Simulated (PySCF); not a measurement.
C5H9N

Input

```
{"job": {"kind": "sp", "xc": "wB97X", "basis": "ma-def2-TZVP", "d3": "d3bj", "grid": 2}, "charge": 0, "multiplicity": 1}
C      2.142504    -0.316731    -0.400044
C      0.662723    -0.233425    -0.249005
N     -0.138799    -1.060225    -0.795841
C     -1.508940    -0.680111    -0.489295
C     -1.440119     0.360353     0.643569
C     -0.003716     0.876127     0.536751
H      2.539902     0.615316    -0.834504
H      2.625747    -0.439570     0.583145
H      2.416111    -1.161448    -1.044708
H     -2.100248    -1.571557    -0.226602
H     -1.967341    -0.268594    -1.407489
H     -1.592290    -0.131746     1.617219
H     -2.200076     1.149785     0.554441
H      0.485075     1.061715     1.506463
H      0.071551     1.818765    -0.036499
```

Command:

```sh
OMP_NUM_THREADS=1 python redox_run.py task.json out
```

Geometry: PBE0-D3(BJ)/ma-def2-SVP.

Computed with PySCF, DFT single point, gas phase, functional wB97X.

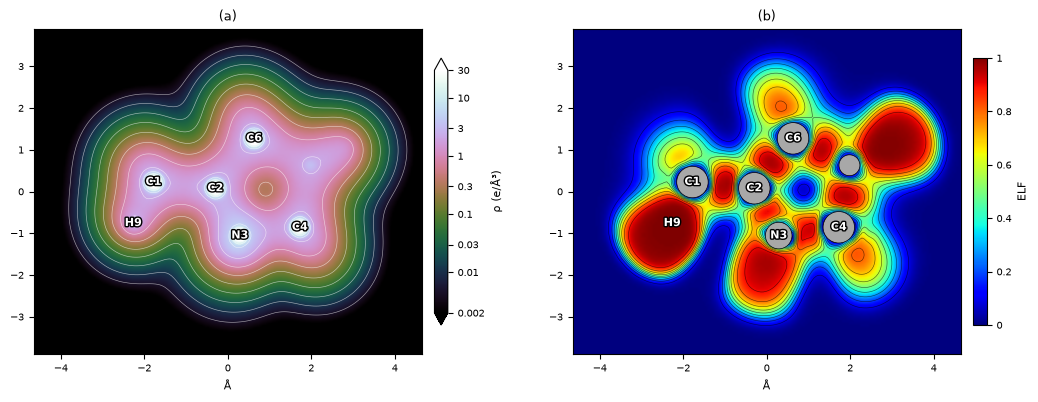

Figure 1. (a) total electron density; (b) ELF on the plane of atoms C1, C2 and N3. Grey discs cover the atomic cores in the ELF map.

Question: What does the map show?

Answer: The plane passes through C, N and H nuclei.
C–N (1.27 Å): ρ at the midpoint is about 2.9 e/Å³; the ELF peaks at about 0.90 between the atoms (a covalent bond).
C–C (1.49 Å): the density is about 1.8 e/Å³ at the midpoint; the ELF peaks at about 0.95 between the atoms; localised, covalent bonding.
C–H (1.10 Å): ρ at the midpoint is about 2 e/Å³; the ELF climbs to about 1 towards the hydrogen, as it does in any bond to H (an ordinary covalent bond to hydrogen).
C–N (1.45 Å): ρ at the midpoint is about 2 e/Å³; the ELF peaks at about 0.95 between the atoms: localised, covalent bonding.
C–C (1.51 Å): ρ at the midpoint is about 1.7 e/Å³; the ELF peaks at about 0.95 between the atoms, as expected for a shared electron pair.
The ELF also peaks beside N3, away from the bonds: lone-pair regions.

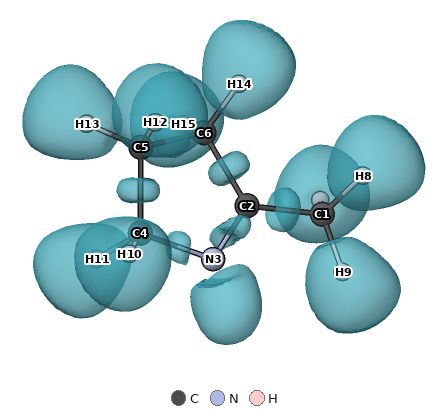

Figure 2. Isosurface of the electron localisation function at 0.85 (cyan), seen at a tilt. Only the valence region is drawn (cores and ρ < 0.01 e/Å³ removed).

Question: Identify the bonds, lone pairs and shells in this picture.

Answer: The surface consists of four regions between bonded C–C atoms (shared pairs), two regions between bonded C–N atoms (shared pairs), nine regions around hydrogen nuclei and one lobe on N, pointing away from the bonds (lone pairs).

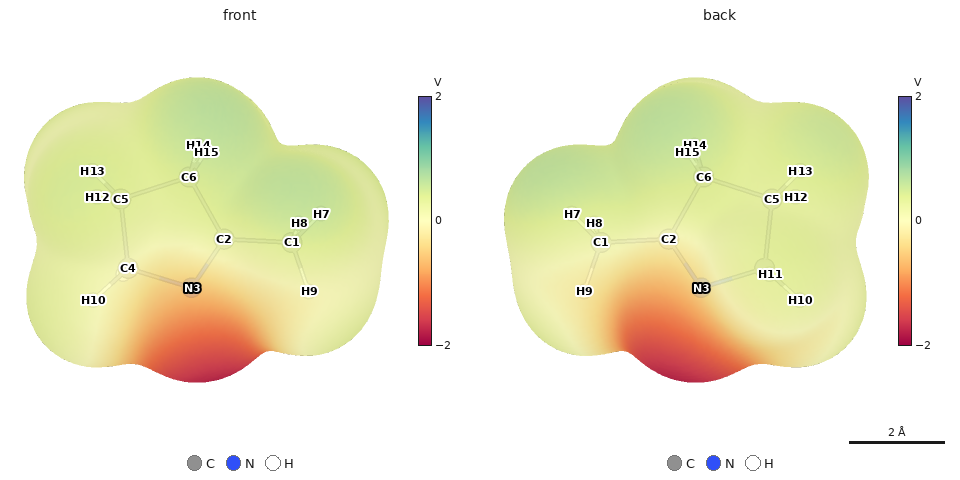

Figure 3. The molecular electrostatic potential painted on the density surface at 0.001 e/bohr³, seen from the front and from behind; red is negative and blue positive.

Question: Describe the electrostatic potential map.

Answer: The most negative region (about −1.7 V, or −39 kcal/mol for a unit charge) lies over N3, the most positive (about +0.6 V, or +14 kcal/mol for a unit charge) over H7, H8, H14 and H15. N3 is a likely acceptor of a hydrogen bond.

Time and hardware: the PySCF run behind this (15 atoms in its input) took 30 s (wall time) on one thread of Intel Xeon Platinum 8259CL, with a peak memory of 1.1 GiB. The host was shared with other jobs, which can slow a run.
